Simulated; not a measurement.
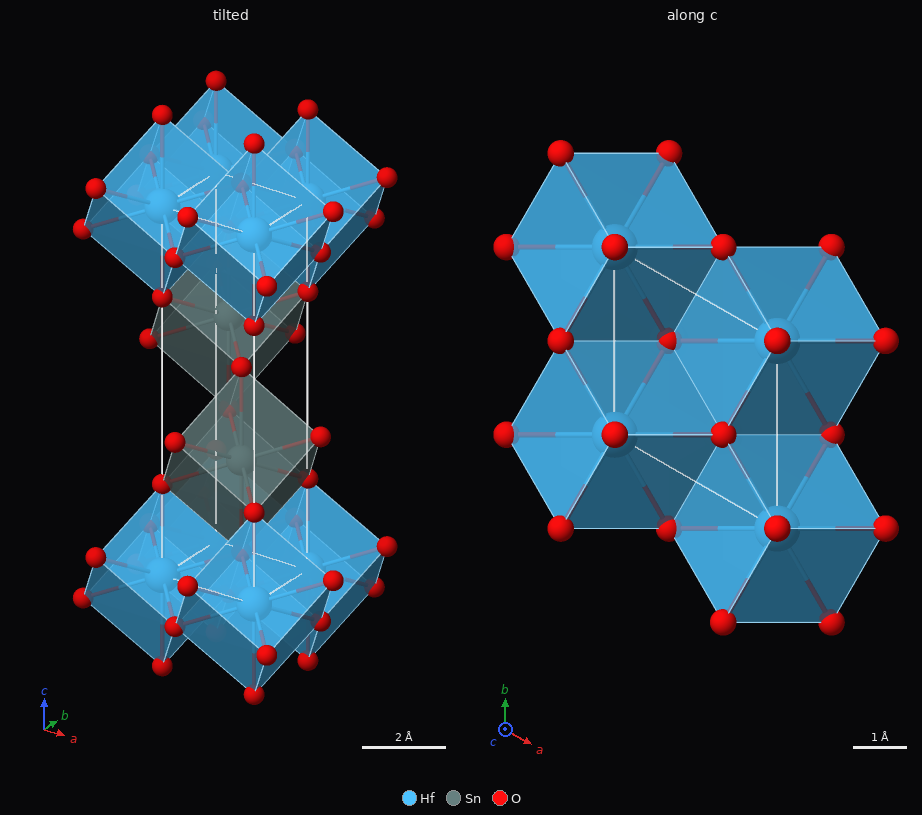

An orthographic polyhedral view of the structure, slightly off an axis and along the c axis. The lines enclose the conventional unit cell; boundary atoms appear with their images. Some neighbours outside the box are added.

HfSn$_{2}$O$_{6}$, space group P-3m1 (No. 164), a = 3.563 Å, b = 3.563 Å, c = 9.219 Å, α = 90.00°, β = 90.00°, γ = 120.00°. Provenance: a structure type filled with these elements by a generator (whether the compound takes this form wasn't checked). Earlier steps of the study may have refined or changed the cell and positions. A calculation with the program used it as input.

This one geometry was computed with an electronic-structure code (DFT, plane waves, PAW) at three levels of theory: PBEsol, r2SCAN and PBE.

**Which level gives the highest pressure at this volume, and what does that say about its equilibrium volume?**

Highest: PBE (0.0 GPa), which points to the largest equilibrium volume. Lowest, with the smallest volume: r2SCAN (-8.0 GPa). Levels within 0.5 GPa of each other can't be told apart.

**How does the band gap change with the level of theory?**

PBEsol: a gap of 1.21 eV, indirect; PBE: a gap of 1.28 eV, indirect; r2SCAN: a gap of 1.75 eV, indirect.

**Collect the results in a table.**

| level | cutoff (eV) | k-mesh of the run's cell | gap (eV) | pressure (GPa) |
| --- | --- | --- | --- | --- |
| PBEsol | 420 | 12×12×4 | 1.21 | -7.0 |
| r2SCAN | 500 | 12×12×4 | 1.75 | -8.0 |
| PBE | 420 | 12×12×4 | 1.28 | 0.0 |

Gaps are taken on the k-mesh, the band path or extra points of each run.

Wall time of the runs with 9 atoms in the input: PBEsol single point, 2.8 min; PBE single point, 3.2 min; r2SCAN single point, 3.5 min. They ran on one thread of Intel Xeon at 2.7 GHz. Launch command: `dft run input.yaml --threads 1 --pin off --max-ram 2560MiB --backend cpu --events-out ev --progress --plain --runs-dir out`. Each time covers all that its run computed. The hosts were shared, so the times are rough. The program was a development build.
